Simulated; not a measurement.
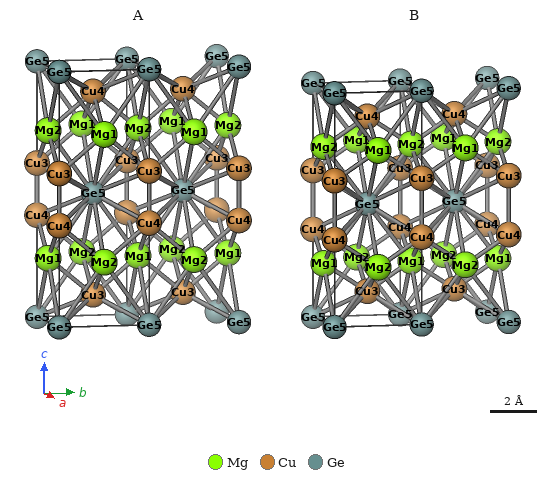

Two geometries of crystalline Mg$_{2}$Cu$_{2}$Ge (built on the ThCr2Si2 type) (coarse preliminary run), drawn at one scale. One is the start of a relaxation, the other its converged end. Style: ball-and-stick. Shown: the conventional cell (2 times the calculation's cell), repeated 1 × 2 × 1 with one cell outlined, slightly off an axis. Lengths and directions refer to the drawn axes.

Method: DFT PBE, scalar-relativistic, plane waves, PAW. Settings: plane-wave cutoff 420 eV; k-point mesh 6 × 6 × 6; occupations gaussian; smearing width 0.1 eV; no spin polarisation; cell and atoms relaxed; force threshold 0.04 eV/Å; at most 70 steps.

**Which of the two is the end point?**

Structure A is the relaxed one. Case: ThCr2Si2 type (I4/mmm, No. 139). The largest moves relative to the cell, 0.27 Å, are those of Cu3 and Cu4. Cu4 goes along +c. Mg and Ge stay in place. The volume changes by +16.4 %, with a = b 3.919 → 4.045 Å (+3.2 %), c 10.283 → 11.238 Å (+9.3 %). Among the contacts that change: Cu3–Cu4 2.591 → 2.293 Å, Mg1–Cu3 2.338 → 2.618 Å, Mg1–Ge5 3.233 → 3.462 Å, Mg1–Mg2 2.771 → 2.860 Å. Among the angles between lasting bonds that change: Cu3–Mg1–Cu3 113.9° → 101.1°, Cu3–Mg1–Cu4 107.3° → 113.8°. The space group stays I4/mmm (No. 139). Over 4 accepted moves (5 points after the start) the energy falls by 278 meV per atom. Largest force component: 3.4 eV/Å at the start, 0.013 eV/Å at the end. The pressure goes from 16.28 to 0.01 GPa. The SCF was repeated once at an unchanged geometry on a basis and grid sized afresh for the cell, which shifted the energy by 1.4 meV per atom at most.

The PBE cell relaxation behind this (5 atoms in its input) needed 46 s on one thread of Arm Neoverse V1, with a peak memory of 0.42 GiB. The command was `dft run input.yaml --threads 1 --pin off --max-ram 2560MiB --backend cpu --events-out ev --progress --plain --runs-dir out`. The host was shared, and the program was a development build.
